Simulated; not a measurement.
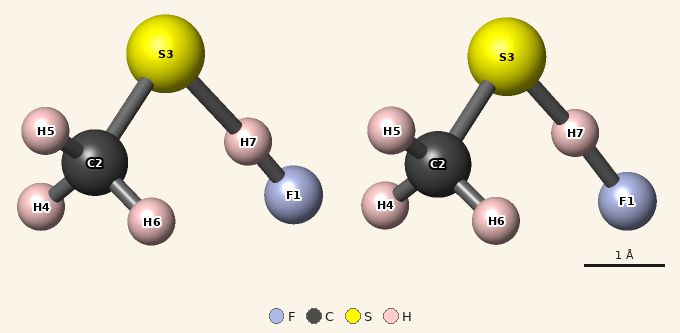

Two geometries of CH4FS (charge −1) (coarse preliminary run), drawn at one scale. One is the start of a relaxation, the other its converged end. The picture is a ball-and-stick view, seen from a free direction.

Level of theory: RKS PBE-D4/def2-SVPD. Settings: force threshold 0.03 eV/Å; at most 250 steps.

Which geometry has the lower energy?

Answer. The left one is the relaxed one. The atom that moves furthest after the best rigid fit is H7 (0.25 Å). Largest moves by element: H 0.25 Å, F 0.15 Å, C 0.06 Å, S 0.05 Å. Among the contacts that change: S3–H7 1.539 → 1.838 Å, F1–H7 1.253 → 1.048 Å, C2–S3 1.815 → 1.839 Å, C2–H4 1.090 → 1.111 Å. Bond angles that change, for instance: S3–C2–H5 108.5° → 110.7°, H4–C2–H6 109.4° → 107.3°, S3–C2–H4 109.8° → 111.8°. The energy falls by 4.72 kcal/mol in 5 geometry steps. The largest force component goes from 1.2 to 0.017 eV/Å.

The run behind this (7 atoms in its input) needed 9 s of wall time on 2 threads (processor not recorded). Launch command: `dft run in.yaml --threads 2 --pin off --events-out ev --progress --plain --max-ram 5222MiB`. The program was a development build.
